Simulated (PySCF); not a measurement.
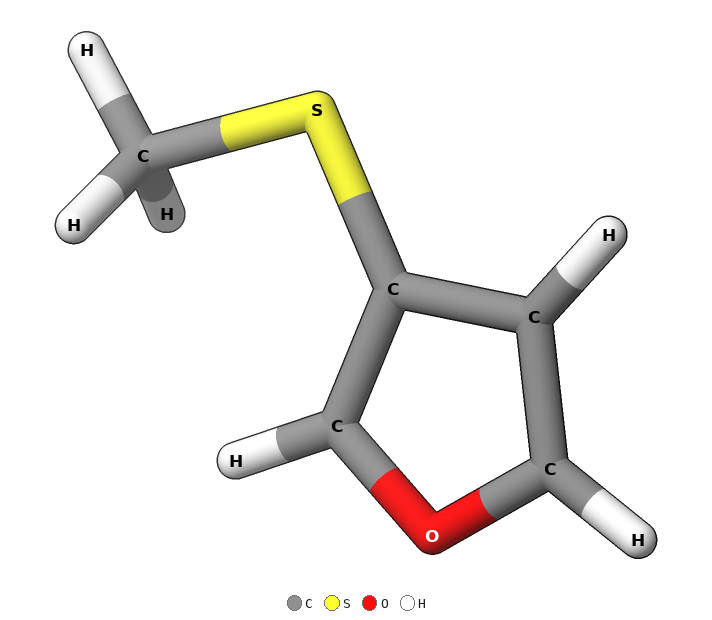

Geometry: an end point of a reaction path computed with GFN2-xTB. Method: PBE0/pcSseg-1, gas phase (PySCF 2.14.0).

### What is the dipole moment?

0.93 D.

### What is the HOMO energy (Kohn–Sham orbital)?

−6.02 eV.

### Give the HOMO–LUMO gap at this level.

6.30 eV.

Cost: the PBE0/pcSseg-1 NMR shielding run behind this (13 atoms in its input) took 15 s (wall time) on one thread of Intel Xeon Platinum 8559C, with a peak memory of 0.73 GiB. The host was shared, so the time is rough.
